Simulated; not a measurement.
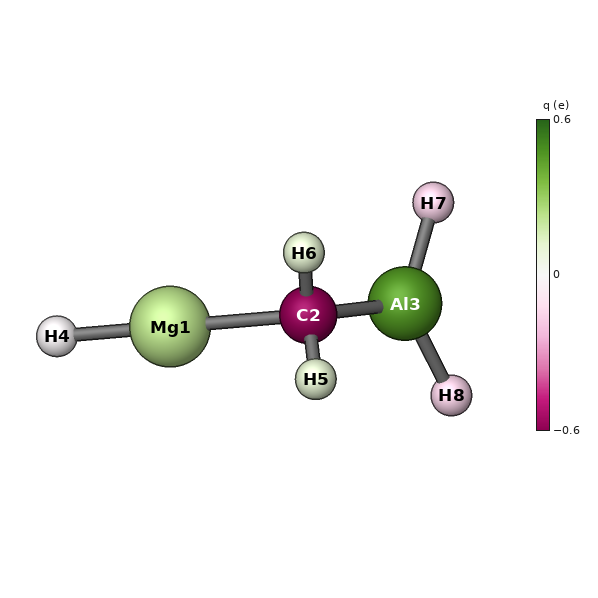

Atoms are coloured by their Mulliken charges. The geometry was computed by an optimisation with PBE-D4/def2-SVP. No frequency run is at hand to confirm it as a minimum. Level of theory: RKS PBE-D4/def2-SVP.

Q: Which atom carries the highest charge (most positive or least negative)?

A: Al3 (0.46 e).

Q: And the lowest?

A: C2 (−0.58 e).

Give the Mulliken charges atom by atom.

| atom | value (e) |
| --- | --- |
| Mg1 | 0.23 |
| C2 | −0.58 |
| Al3 | 0.46 |
| H4 | −0.01 |
| H5 | 0.10 |
| H6 | 0.10 |
| H7 | −0.15 |
| H8 | −0.15 |

Mulliken values depend strongly on the basis set and can even reverse the polarity of a bond.

Run time: the run behind this (8 atoms in its input) took 11 s of wall time on 2 threads of Arm Neoverse V2. The host was shared, so the time is rough. The program was a development build.
